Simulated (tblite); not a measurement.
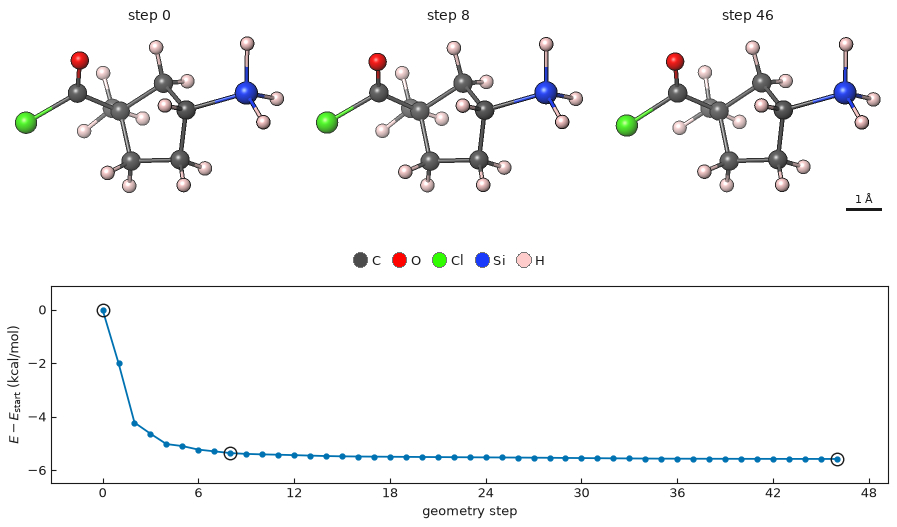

Frames of a relaxation of C7H13ClOSi, marked on the history of the run. A ball-and-stick model, seen at a tilt.

Theory: GFN2-xTB geometry optimisation, gas phase (tblite). 

Q: What happens along the run?

A: The energy falls by 5.58 kcal/mol in 46 geometry steps. The largest move after the best rigid fit is that of an H atom, 0.13 Å. Largest moves by element: H 0.13 Å, Cl 0.11 Å, O 0.10 Å, C 0.07 Å, Si 0.02 Å. Some distances before and after: C–O 1.230 → 1.184 Å, C–C 1.549 → 1.504 Å, C–Si 1.869 → 1.902 Å, H–Si 1.492 → 1.462 Å. Bond angles that change, for instance: C–C–O 122.2° → 128.9°, O–C–Cl 123.8° → 118.4°, H–C–H 105.8° → 108.4°. From step 0 to 8: a C atom moves most (0.07 Å), energy −5.36 kcal/mol. From step 8 to 46: an H atom moves most (0.11 Å), energy −0.22 kcal/mol.

| step | E − E(0), kcal/mol |
| --- | --- |
| 0 | 0.00 |
| 1 | -2.00 |
| 2 | -4.22 |
| 3 | -4.64 |
| 4 | -5.02 |
| 5 | -5.10 |
| 6 | -5.23 |
| 7 | -5.30 |
| 8 | -5.36 |
| 9 | -5.39 |
| 10 | -5.41 |
| 12 | -5.44 |
| 14 | -5.47 |
| 16 | -5.49 |
| 18 | -5.50 |
| 19 | -5.50 |
| 21 | -5.51 |
| 23 | -5.52 |
| 25 | -5.53 |
| 27 | -5.53 |
| 29 | -5.54 |
| 31 | -5.55 |
| 33 | -5.56 |
| 35 | -5.57 |
| 37 | -5.57 |
| 38 | -5.57 |
| 40 | -5.58 |
| 42 | -5.58 |
| 44 | -5.58 |
| 46 | -5.58 |
